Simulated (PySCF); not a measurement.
Excited-state calculation of C6H12N2

C6H12N2, computed with TDDFT PBE0/def2-SVPD, vertical, gas phase, core orbitals frozen in the response (PySCF 2.14.0).

The geometry comes from this level: GFN2-xTB.

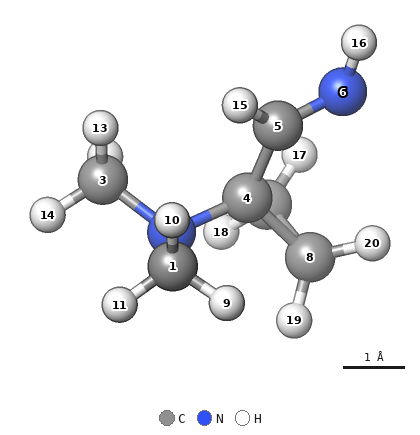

The structure as given in the input (ball-and-stick view, seen at a tilt; atoms are numbered from 1 in the order of the input).

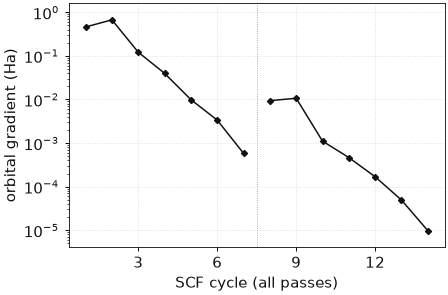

Convergence of the self-consistent field: orbital gradient against the SCF cycle. The dotted line marks the change from a coarse to the final integration grid. The first 7 cycles use a coarse grid, the final grid takes over at cycle 8, and the field converges after 14 cycles in all.

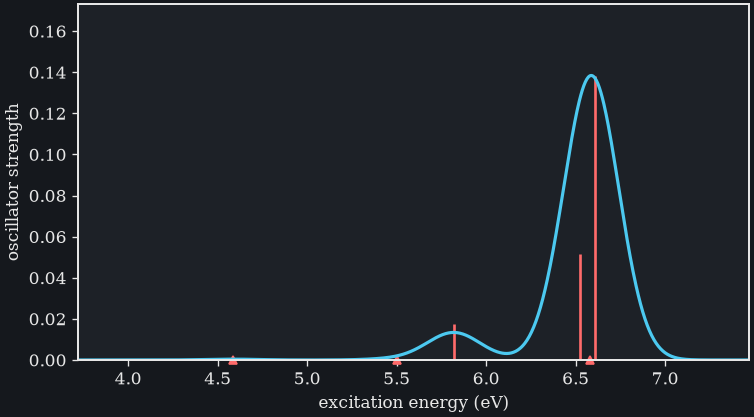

Computed excitations as sticks (degenerate states added up, dark ones marked on the axis), with a Gaussian envelope of 0.35 eV full width at half maximum, scaled to the tallest. Of the 6 states the lowest lies at 4.58 eV (f = 0.001); the strongest line is at 6.61 eV, or 188 nm (f = 0.138).

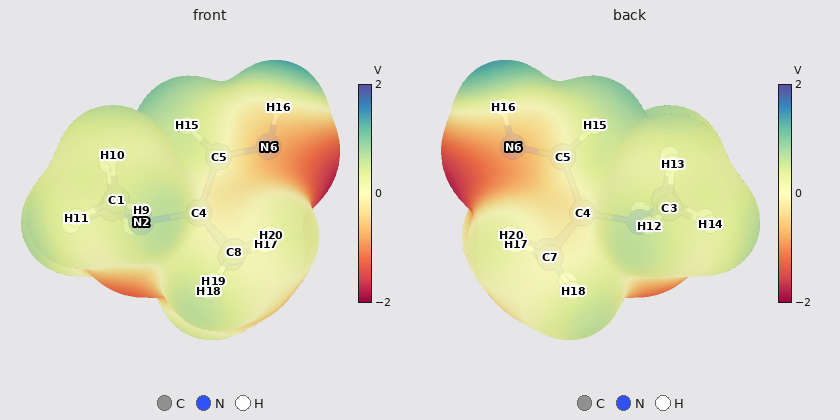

The electrostatic potential painted on the density surface at 0.002 e/bohr³, seen face on and from behind; red is negative and blue positive. Its dipole moment is 1.85 D.

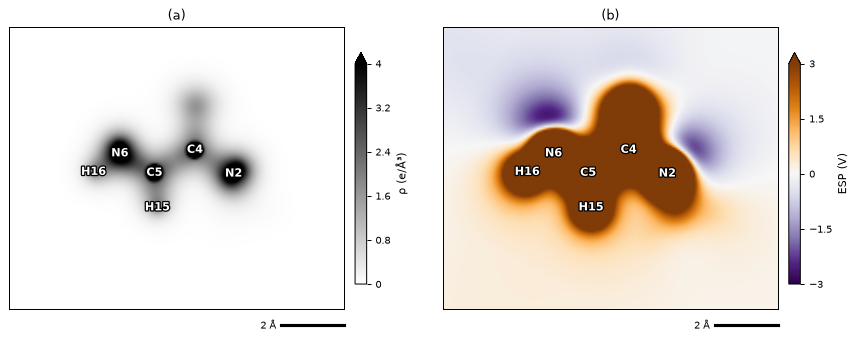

(a) electron density; (b) electrostatic potential on the plane of atoms N6, C5 and H15. The section cuts through N, C and H sites. C–C (1.47 Å): ρ is about 1.8 e/Å³ halfway. N–H (1.02 Å): ρ is about 2.8 e/Å³ halfway, with its minimum of 2.3 e/Å³ about 0.8 Å from N. C–N (1.44 Å): ρ is about 2 e/Å³ halfway. C–H (1.10 Å): ρ at the midpoint is about 2 e/Å³.

These pictures come from the run below.

### Input file
```
{"job": {"kind": "uv", "xc": "PBE0", "basis": "def2-SVPD", "nstates": 6, "ntriplets": 2}, "charge": 0, "multiplicity": 1}
C     -1.284352    -0.739488    -1.355039
N     -0.964702     0.157370    -0.264974
C     -1.790383    -0.073054     0.901149
C      0.438862     0.243233     0.028176
C      1.131510    -0.950725     0.546027
N      2.350854    -0.913584     0.857150
C      0.928560     1.590671     0.519022
C      1.244507     1.164428    -0.867923
H     -0.607374    -0.546649    -2.184994
H     -1.211923    -1.803702    -1.083669
H     -2.305856    -0.540801    -1.680832
H     -1.508476     0.632562     1.680394
H     -1.704434    -1.093705     1.304778
H     -2.832279     0.098670     0.629984
H      0.499208    -1.847547     0.627846
H      2.739929    -1.788307     1.200617
H      1.722175     1.574177     1.248600
H      0.181045     2.355360     0.658467
H      0.713514     1.635448    -1.680211
H      2.254466     0.856321    -1.087606
```

The first line tells a small driver script what to run in PySCF; the rest is the geometry in Å.

Launched with:
```bash
OMP_NUM_THREADS=1 python <driver script> task.json out
```

### Log
```
coarse grid: 16080 points
cycle   1  E = -344.5650278126  dE =  1.038e+00  |g| = 4.586e-01  |ddm| = 7.676e+00
cycle   2  E = -344.5160327400  dE =  4.900e-02  |g| = 6.687e-01  |ddm| = 3.370e+00
cycle   3  E = -344.6169861823  dE = -1.010e-01  |g| = 1.212e-01  |ddm| = 2.251e+00
cycle   4  E = -344.6202149995  dE = -3.229e-03  |g| = 3.969e-02  |ddm| = 3.417e-01
cycle   5  E = -344.6205782417  dE = -3.632e-04  |g| = 9.902e-03  |ddm| = 1.249e-01
cycle   6  E = -344.6205979041  dE = -1.966e-05  |g| = 3.357e-03  |ddm| = 2.807e-02
cycle   7  E = -344.6206002557  dE = -2.352e-06  |g| = 5.804e-04  |ddm| = 1.196e-02
final grid: 153696 points
cycle   8  E = -344.6648202303  dE = -8.470e-05  |g| = 9.378e-03  |ddm| = 3.335e-01
cycle   9  E = -344.6648143198  dE =  5.910e-06  |g| = 1.065e-02  |ddm| = 5.744e-02
cycle  10  E = -344.6648432978  dE = -2.898e-05  |g| = 1.107e-03  |ddm| = 2.641e-02
cycle  11  E = -344.6648435256  dE = -2.278e-07  |g| = 4.650e-04  |ddm| = 3.218e-03
cycle  12  E = -344.6648435673  dE = -4.167e-08  |g| = 1.683e-04  |ddm| = 1.607e-03
cycle  13  E = -344.6648435735  dE = -6.222e-09  |g| = 4.927e-05  |ddm| = 5.617e-04
cycle  14  E = -344.6648435740  dE = -5.106e-10  |g| = 9.794e-06  |ddm| = 1.597e-04
converged SCF energy = -344.6648435740

Static polarisability (au): isotropic 85.967, principal 77.175 86.008 94.717

Singlet excitations
state   eV       nm        f      main configurations
  1   4.5835    270.5   0.00054   H->L 0.94
  2   5.5029    225.3   0.00089   H-1->L 0.92
  3   5.8198    213.0   0.01775   H->L+1 0.97
  4   6.5229    190.1   0.05163   H-2->L 0.56, H->L+2 0.37
  5   6.5823    188.4   0.00032   H->L+3 0.99
  6   6.6091    187.6   0.13841   H->L+2 0.55, H-2->L 0.38

Triplet excitations (Tamm-Dancoff, eV): 4.1193 4.6848
```

### Results in brief

- outcome: converged
- total energy: −344.664844 hartree
- HOMO: −6.23 eV
- LUMO: −0.29 eV
- dipole moment: 1.85 D
- mean polarisability: 85.97 a.u.
- lowest singlet excitation: 4.58 eV
- hardware: 1 CPU thread, shared host
- wall time: 57 s
- peak memory: 1 GiB

Hardware: one thread of Arm Neoverse V1. The machine was shared with other jobs.
